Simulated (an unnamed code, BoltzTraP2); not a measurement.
# Strain and the band edges of KLiI2 (invented, alpha-NaFeO2 type)

Wanted: volume and shear deformation potentials of KLiI2 (invented, alpha-NaFeO2 type), with elastic constants from the same runs. The cell was relaxed beforehand at this level; its volume lies 2.8 % over that of the starting entry.

Method: DFT PBE, scalar-relativistic, plane waves, PAW, in the unnamed code.

**1. Set-up**

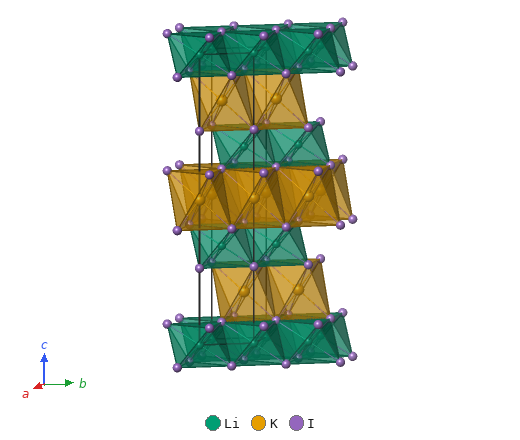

The cell as given, slightly off an axis (lithium teal, potassium orange, iodine purple). 1×2×1 cells are drawn. This picture shows the conventional cell, with its axes. Some periodic images of atoms are drawn too.

**2. Tight relaxation**

The runs that follow take small differences, which need a base closer to rest than an ordinary relaxation gives.

input.yaml reads:

```yaml
crystal:
  lattice:
    - [2.3002526234, 1.3280514713, 7.8498766042]
    - [-2.3002526234, 1.3280514713, 7.8498766042]
    - [0.0, -2.6561029426, 7.8498766042]
  atoms:
    - { symbol: Li, position: [1.0, 0.0, 0.0] }
    - { symbol: K, position: [0.5, 0.5, 0.5] }
    - { symbol: I, position: [0.263937025, 0.263937025, 0.263937025] }
    - { symbol: I, position: [0.736062975, 0.736062975, 0.736062975] }
kpoints:
  mp_grid: { grid: [6, 6, 6] }
hamiltonian:
  xc: pbe
scf:
  occupations: { method: fixed }
output:
  forces: true
  stress: true
  eigenvalues: true
relax:
  adjacent_minimum: "off"
  f_tol: 0.001
  max_steps: 60
  cell: { stress_tol: 0.01 }
```

Started as:

```
$ dft run input.yaml --threads 2 --pin off --max-ram 5120MiB --backend cpu --events-out ev --progress --plain --runs-dir out
```

Numbers of over 12 decimals in the logs are rounded to 6 here.

What it wrote:

```text
[...]
cell:  # Å, volume = 143.8492 Å³
    - [2.299874, 1.327833, 7.850707]
    - [-2.299874, 1.327833, 7.850707]
    - [0, -2.655666, 7.850707]
  atoms:
    - { symbol: Li, position: [1.0, 0.0, 0.0] }
    - { symbol: K, position: [0.500000, 0.500000, 0.5] }
    - { symbol: I, position: [0.263902, 0.263902, 0.263902] }
    - { symbol: I, position: [0.736098, 0.736098, 0.736098] }
[key lines of the parts left out:]
SCF converged after 8 iterations
Free energy (F): -16773.548551 eV
Fermi energy:    2.954168 eV
P = ⅓ Tr σ = -0.0053 GPa (-0.053 kbar)
```

It took 12 s on 2 threads of Arm Neoverse V2, shared host; peak memory 0.46 GiB.

Little changed from the start: no atom moved by 0.005 Å and no cell edge by 0.1 %.

Numbers from this step:

```
free energy                         : -16773.5486 eV
pressure                            : -0.005268 GPa
energy per atom                     : -4193.3871 eV
volume per atom                     : 35.96 Å³
VBM k                               : 0, 0, 0
CBM k                               : 0, 0, 0
gap on the ground-state mesh        : 3.798 eV
direct gap on the ground-state mesh : 3.798 eV
```

**3. Curvature at the band edges**

Central differences along 13 directions give the curvature at each extremum. Two step lengths are used, which the caption names.

input.yaml reads:

```yaml
crystal:
  lattice:
    - [2.2998741028, 1.3278329324, 7.8507068999]
    - [-2.2998741028, 1.3278329324, 7.8507068999]
    - [0.0, -2.6556658647, 7.8507068999]
  atoms:
    - { symbol: Li, position: [1.0, 0.0, 0.0] }
    - { symbol: K, position: [0.5, 0.5, 0.5] }
    - { symbol: I, position: [0.2639019645, 0.2639019645, 0.2639019645] }
    - { symbol: I, position: [0.7360980355, 0.7360980355, 0.7360980355] }
kpoints:
  mp_grid: { grid: [6, 6, 6] }
hamiltonian:
  xc: pbe
scf:
  occupations: { method: gaussian, width: 0.01 }
  n_extra_bands: 10
output:
  eigenvalues: true
  eigenstates:
    kpoints:
      - [0.0, 0.0, 0.0]
      - [0.002928291, -0.002928291, 0.0]
      - [0.001690649, 0.001690649, -0.003381299]
      - [0.00999583, 0.00999583, 0.00999583]
      - [0.003266084, -0.000875145, -0.002390939]
      - [0.000875145, -0.003266084, 0.002390939]
      - [0.009138734, 0.004997505, 0.00706812]
      - [-0.004997505, -0.009138734, -0.00706812]
      [... 98 more points cut here ...]
checkpoint:
  read: start.run
  write: ck
  compress: false
  write_wavefunctions: false
  write_every: 100000
```

What it wrote:

```text
Warning: checkpoint.read: basis.xc_grid differs: saved 2, current 1 (points along each axis for each point of the dense box; where the key is left out runs that use forces, runs that use the stress, dielectric runs by a finite field, finite-displacement phonons, runs of phonons.displacement_patterns under a GGA or a meta-GGA, phonons by method: dfpt, dielectric runs by the response, runs on support functions, runs on [...]
[...]
--- Band table (eV; the first three rows and the last of 32) ---
  k-point 0: bands = [... 19 lower, 2.6587, 2.9229, 2.9542, 2.9542, 6.7524, 7.8868, 9.1332, 9.7417, ... 6 higher]
  k-point 1: bands = [... 19 lower, 2.4546, 2.5031, 2.8574, 2.9097, 7.4102, 8.4104, 9.2092, 9.3676, ... 6 higher]
  k-point 2: bands = [... 19 lower, 1.8730, 2.2468, 2.6371, 2.7993, 8.3061, 8.4580, 8.7956, 9.8083, ... 6 higher]
  k-point 31: bands = [... 19 lower, 2.7608, 2.7608, 2.8431, 2.8431, 7.7249, 8.0114, 8.5175, 9.3711, ... 6 higher]
[key lines of the parts left out:]
SCF converged after 3 iterations
Free energy (F): -16773.548537 eV
Fermi energy:    4.853308 eV
```

Run time: 11 s. Hardware: 2 threads; peak memory 0.5 GiB; 21 s of CPU time.

Numbers from this step:

```
free energy                     : -16773.5485 eV
gap                             : 3.797 eV
least direct gap at the extrema : 3.798 eV
```

Principal masses from central differences at 0.008 and 0.03 1/Å; none where several bands meet, where no mass tensor could be fitted or where the gap at the point is too small for a parabola; none for the valence maximum, since another band lies close below it and the curvature changes within a few kT or between the two step lengths. Band extrema:

```
      band             point      k1      k2      k3  valleys in the zone  degeneracy  E - E_VBM (eV)  direct gap there (eV)  m1 (m_e)  m2 (m_e)  m3 (m_e)  DOS mass of one valley (m_e)  conductivity mass (m_e)  non-parabolicity (1/eV)
conduction                 Γ       0       0       0                    1           1           3.797                  3.798     0.288     0.327     0.328                         0.314                    0.313                        -
   valence  (0.03,0.08,0.08)  0.0263  0.0771  0.0771                    6           1               0                  3.899         -         -         -                             -                        -                        -
```

The refined gap is 3.797 eV, within a few meV of the value on the ground-state mesh. Spin–orbit coupling is left out, and with these heavy atoms it can move the edges and change the masses.

**4. Strained cell: uniform, +0.5 %**

Uniform scaling of the cell gives the volume potentials and the stiffness against it.

The cell differs from the one that the last finished run ended in (a 8.288 → 8.329 Å, b 8.288 → 8.329 Å, c 8.288 → 8.329 Å).

input.yaml reads:

```yaml
crystal:
  lattice:
    - [2.3113734733, 1.334472097, 7.8899604344]
    - [-2.3113734733, 1.334472097, 7.8899604344]
    - [0.0, -2.6689441941, 7.8899604344]
  atoms:
    - { symbol: Li, position: [1.0, 0.0, 0.0] }
    - { symbol: K, position: [0.5, 0.5, 0.5] }
    - { symbol: I, position: [0.2639019645, 0.2639019645, 0.2639019645] }
    - { symbol: I, position: [0.7360980355, 0.7360980355, 0.7360980355] }
kpoints:
  mp_grid: { grid: [6, 6, 6] }
hamiltonian:
  xc: pbe
scf:
  occupations: { method: gaussian, width: 0.01 }
  n_extra_bands: 7
output:
  forces: true
  stress: true
  eigenvalues: true
  eigenstates:
    kpoints:
      - [0.0, 0.0, 0.0]
      - [-0.026284043, -0.077103916, -0.077103916]
      - [-0.077103916, -0.026284043, -0.077103916]
      - [-0.077103916, -0.077103916, -0.026284043]
  write_potential: true
  volumetric_format: npy
relax:
  adjacent_minimum: "off"
  f_tol: 0.002
  max_steps: 30
```

What it wrote:

```text
[...]
--- Relaxed structure (2 steps of the walk, 2 accepted, 0 SCFs on fresh bases) ---
  F+E_penalty+E_count = -16773.54704740 eV   max|allowed force component| = 5.116e-4 eV/Å
  atoms:
    - { symbol: Li, position: [1.0, 5.551115123125783e-17, 0.0] }
    - { symbol: K, position: [0.5, 0.5, 0.5] }
    - { symbol: I, position: [0.263842, 0.263842, 0.263842] }
    - { symbol: I, position: [0.736158, 0.736158, 0.736158] }
[key lines of the parts left out:]
SCF converged after 4 iterations
Free energy (F): -16773.547047 eV
Fermi energy:    4.703620 eV
P = ⅓ Tr σ = -0.2146 GPa (-2.146 kbar)
```

The job ended after 7.8 s (2 threads; peak memory 0.46 GiB; 15 s of CPU time).

No atom moved by 0.005 Å in the relaxation.

From the run's Fermi level; bands 1 to 23 are filled. Levels at the listed points:

```
     k1       k2       k3  band 21 (eV)  band 22 (eV)  band 23 (eV)  band 24 (eV)  band 25 (eV)  band 26 (eV)
      0        0        0        -1.914         -1.88         -1.88          1.88         3.049         4.296
-0.0263  -0.0771  -0.0771        -1.961        -1.917        -1.879          1.98         3.112         4.317
-0.0771  -0.0263  -0.0771        -1.961        -1.917        -1.879          1.98         3.112         4.317
-0.0771  -0.0771  -0.0263        -1.961        -1.917        -1.879          1.98         3.112         4.317
```

The pressure is -0.21 GPa.

**5. Strained cell: uniform, -0.5 %**

The same strain reversed: the difference of the two runs gives the linear term.

The cell differs from the one that the last finished run ended in (a 8.329 → 8.246 Å, b 8.329 → 8.246 Å, c 8.329 → 8.246 Å).

input.yaml: that of step 4 with these lines changed.

```diff
@@ -2,5 +2,5 @@
   lattice:
-    - [2.3113734733, 1.334472097, 7.8899604344]
-    - [-2.3113734733, 1.334472097, 7.8899604344]
-    - [0.0, -2.6689441941, 7.8899604344]
+    - [2.2883747323, 1.3211937677, 7.8114533654]
+    - [-2.2883747323, 1.3211937677, 7.8114533654]
+    - [0.0, -2.6423875354, 7.8114533654]
   atoms:
```

What it wrote:

```text
[...]
Crystal: 4 atoms, lattice volume = 141.702 Å³
Basis set: ecut = 420 eV, 2811 PW (Γ), FFT grids on a1−a2, a2, −a2+a3, exchange–correlation on 64×120×64 points (8 copies of the dense FFT grid, shifted against one another)
Bands: 30, of which v1, the nominal top of the filled ones, is band 23 counted from 1 (22 counted from 0)
Symmetry: 12 space group operations
[...]
--- Relaxed structure (2 steps of the walk, 2 accepted, 0 SCFs on fresh bases) ---
  F+E_penalty+E_count = -16773.54713502 eV   max|allowed force component| = 1.243e-3 eV/Å
  atoms:
    - { symbol: Li, position: [1.0, 5.551115123125783e-17, 5.551115123125783e-17] }
    - { symbol: K, position: [0.5, 0.5, 0.500000] }
    - { symbol: I, position: [0.263982, 0.263982, 0.263982] }
    - { symbol: I, position: [0.736018, 0.736018, 0.736018] }
[key lines of the parts left out:]
SCF converged after 5 iterations
Free energy (F): -16773.547135 eV
Fermi energy:    5.006636 eV
P = ⅓ Tr σ = 0.2200 GPa (2.200 kbar)
```

Wall time 8.5 s (2 threads); peak memory 0.46 GiB.

No atom moved by 0.005 Å in the relaxation.

From the run's Fermi level; bands 1 to 23 are filled. Levels at the listed points:

```
     k1       k2       k3  band 21 (eV)  band 22 (eV)  band 23 (eV)  band 24 (eV)  band 25 (eV)  band 26 (eV)
      0        0        0        -1.947        -1.918        -1.918         1.918         3.018         4.262
-0.0263  -0.0771  -0.0771        -2.001        -1.953        -1.917         2.021         3.083         4.286
-0.0771  -0.0263  -0.0771        -2.001        -1.953        -1.917         2.021         3.083         4.286
-0.0771  -0.0771  -0.0263        -2.001        -1.953        -1.917         2.021         3.083         4.286
```

The pressure is 0.22 GPa.

**6. Strained cell: along x, +0.5 %**

A stretch along x gives the potentials and stresses for that axis.

The cell differs from the one that the last finished run ended in (a 8.246 → 8.291 Å, b 8.246 → 8.291 Å, c 8.246 → 8.288 Å).

input.yaml: that of step 5 with these lines changed.

```diff
@@ -2,5 +2,5 @@
   lattice:
-    - [2.2883747323, 1.3211937677, 7.8114533654]
-    - [-2.2883747323, 1.3211937677, 7.8114533654]
-    - [0.0, -2.6423875354, 7.8114533654]
+    - [2.3113734733, 1.3278329324, 7.8507068999]
+    - [-2.3113734733, 1.3278329324, 7.8507068999]
+    - [0.0, -2.6556658647, 7.8507068999]
   atoms:
```

What it wrote:

```text
[...]
Crystal: 4 atoms, lattice volume = 144.568 Å³
Basis set: ecut = 420 eV, 2835 PW (Γ), FFT grids on a1−a2, a2, −a2+a3, exchange–correlation on 64×120×64 points (8 copies of the dense FFT grid, shifted against one another)
Bands: 30, of which v1, the nominal top of the filled ones, is band 23 counted from 1 (22 counted from 0)
Symmetry: 4 space group operations
[...]
--- Relaxed structure (4 steps of the walk, 4 accepted, 0 SCFs on fresh bases) ---
  F+E_penalty+E_count = -16773.54831853 eV   max|allowed force component| = 5.596e-5 eV/Å
  atoms:
    - { symbol: Li, position: [1.0, 5.551115123125783e-17, -5.551115123125783e-17] }
    - { symbol: K, position: [0.500000, 0.500000, 0.500000] }
    - { symbol: I, position: [0.263029, 0.263029, 0.265584] }
    - { symbol: I, position: [0.736971, 0.736971, 0.734416] }
[key lines of the parts left out:]
SCF converged after 4 iterations
Free energy (F): -16773.548319 eV
Fermi energy:    4.802928 eV
P = ⅓ Tr σ = -0.0723 GPa (-0.723 kbar)
```

Run time: 28 s. Hardware: 2 threads; peak memory 0.54 GiB.

Step by step:

```
step  energy less that of the first step (eV)  largest force component (eV/Å)
   1                                   0.0000                          0.0065
   2                                   0.0000                          0.0035
   3                                   0.0000                          0.0025
   4                                   0.0000                          0.0001
```

The run keeps the 4 symmetry operations that it works with, so distortions that break them were not tested.

Final coordinates:

```xyz
4
Lattice="2.3114 1.3278 7.8507 -2.3114 1.3278 7.8507 0.0000 -2.6557 7.8507" Properties=species:S:1:pos:R:3 pbc="T T T"
Li    2.3114    1.3278    7.8507
K     0.0000    0.0000   11.7761
I     0.0000   -0.0068    6.2150
I     0.0000    0.0068   17.3372
```

From the run's Fermi level; bands 1 to 23 are filled. Levels at the listed points:

```
     k1       k2       k3  band 21 (eV)  band 22 (eV)  band 23 (eV)  band 24 (eV)  band 25 (eV)  band 26 (eV)
      0        0        0        -1.921        -1.898        -1.895         1.895         3.033         4.295
-0.0263  -0.0771  -0.0771        -1.978        -1.925        -1.895         1.995         3.097         4.317
-0.0771  -0.0263  -0.0771        -1.978        -1.925        -1.895         1.995         3.097         4.317
-0.0771  -0.0771  -0.0263        -1.969        -1.933        -1.898         1.996         3.096         4.317
```

From the first step to the last the energy fell by 0.000 eV, and the largest move was 0.007 Å (I4 and 1 other atom alike).

**7. Strained cell: along x, -0.5 %**

The opposite sign, so that central differences cancel the even orders.

The cell differs from the one that the last finished run ended in (γ 32.4 → 32.1°; other edges change by under 0.2 %).

input.yaml: that of step 6 with these lines changed.

```diff
@@ -2,4 +2,4 @@
   lattice:
-    - [2.3113734733, 1.3278329324, 7.8507068999]
-    - [-2.3113734733, 1.3278329324, 7.8507068999]
+    - [2.2883747323, 1.3278329324, 7.8507068999]
+    - [-2.2883747323, 1.3278329324, 7.8507068999]
     - [0.0, -2.6556658647, 7.8507068999]
```

What it wrote:

```text
[...]
Crystal: 4 atoms, lattice volume = 143.130 Å³
Basis set: ecut = 420 eV, 2811 PW (Γ), FFT grids on a1−a2, a2, −a2+a3, exchange–correlation on 64×120×64 points (8 copies of the dense FFT grid, shifted against one another)
Bands: 30, of which v1, the nominal top of the filled ones, is band 23 counted from 1 (22 counted from 0)
Symmetry: 4 space group operations
[...]
--- Relaxed structure (3 steps of the walk, 3 accepted, 0 SCFs on fresh bases) ---
  F+E_penalty+E_count = -16773.54836235 eV   max|allowed force component| = 1.754e-3 eV/Å
  atoms:
    - { symbol: Li, position: [1.0, 5.551115123125783e-17, 0.0] }
    - { symbol: K, position: [0.500000, 0.500000, 0.500000] }
    - { symbol: I, position: [0.264803, 0.264803, 0.262121] }
    - { symbol: I, position: [0.735197, 0.735197, 0.737879] }
[key lines of the parts left out:]
SCF converged after 5 iterations
Free energy (F): -16773.548362 eV
Fermi energy:    4.905948 eV
P = ⅓ Tr σ = 0.0644 GPa (0.644 kbar)
```

Wall time 22 s (2 threads); peak memory 0.54 GiB; 43 s of CPU time.

The steps of the relaxation:

```
step  energy less that of the first step (eV)  largest force component (eV/Å)
   1                                   0.0000                          0.0065
   2                                   0.0000                          0.0034
   3                                   0.0000                          0.0018
```

Forces are held to the 4 operations that the run works with; a distortion that breaks them can't arise in this run.

The relaxed structure:

```xyz
4
Lattice="2.2884 1.3278 7.8507 -2.2884 1.3278 7.8507 0.0000 -2.6557 7.8507" Properties=species:S:1:pos:R:3 pbc="T T T"
Li    2.2884    1.3278    7.8507
K     0.0000    0.0000   11.7761
I     0.0000    0.0071    6.2156
I     0.0000   -0.0071   17.3365
```

From the run's Fermi level; bands 1 to 23 are filled. Levels at the listed points:

```
     k1       k2       k3  band 21 (eV)  band 22 (eV)  band 23 (eV)  band 24 (eV)  band 25 (eV)  band 26 (eV)
      0        0        0        -1.944        -1.903        -1.902         1.902         3.033         4.263
-0.0263  -0.0771  -0.0771        -1.986        -1.947        -1.903         2.004         3.097         4.287
-0.0771  -0.0263  -0.0771        -1.986        -1.947        -1.903         2.004         3.097         4.287
-0.0771  -0.0771  -0.0263        -1.995        -1.938        -1.901         2.003         3.098         4.287
```

**8. Strained cell: along z, +0.5 %**

A stretch along z gives the potentials and stresses for that axis.

The cell differs from the one that the last finished run ended in (a 8.285 → 8.325 Å, b 8.285 → 8.325 Å, c 8.288 → 8.325 Å).

input.yaml: that of step 7 with these lines changed.

```diff
@@ -2,5 +2,5 @@
   lattice:
-    - [2.2883747323, 1.3278329324, 7.8507068999]
-    - [-2.2883747323, 1.3278329324, 7.8507068999]
-    - [0.0, -2.6556658647, 7.8507068999]
+    - [2.2998741028, 1.3278329324, 7.8899604344]
+    - [-2.2998741028, 1.3278329324, 7.8899604344]
+    - [0.0, -2.6556658647, 7.8899604344]
   atoms:
```

What it wrote:

```text
[...]
Crystal: 4 atoms, lattice volume = 144.568 Å³
Basis set: ecut = 420 eV, 2829 PW (Γ), FFT grids on a1−a2, a2, −a2+a3, exchange–correlation on 64×120×64 points (8 copies of the dense FFT grid, shifted against one another)
Bands: 30, of which v1, the nominal top of the filled ones, is band 23 counted from 1 (22 counted from 0)
Symmetry: 12 space group operations
[...]
--- Relaxed structure (2 steps of the walk, 2 accepted, 0 SCFs on fresh bases) ---
  F+E_penalty+E_count = -16773.54821304 eV   max|allowed force component| = 1.566e-4 eV/Å
  atoms:
    - { symbol: Li, position: [1.0, 5.551115123125783e-17, -5.551115123125783e-17] }
    - { symbol: K, position: [0.5, 0.5, 0.500000] }
    - { symbol: I, position: [0.2639019645, 0.2639019645, 0.2639019645] }
    - { symbol: I, position: [0.736098, 0.736098, 0.7360980355] }
[key lines of the parts left out:]
SCF converged after 2 iterations
Free energy (F): -16773.548213 eV
Fermi energy:    4.805826 eV
P = ⅓ Tr σ = -0.0851 GPa (-0.851 kbar)
```

Wall time 7.1 s (2 threads); peak memory 0.46 GiB; 14 s of CPU time.

[end of part 1 of 2]

[Launcher and loader lines and one remark on files are left out of these logs.]

[Logs are printed without paths, hosts, clocks, repeated set-up lines and the standing remarks that a program may print on its own settings, such as how far it seeks lower states.]

[Hosts, paths, dates, database ids (printed as entryN), source tags and the programs' standing remarks are cut or masked in the printed files.]
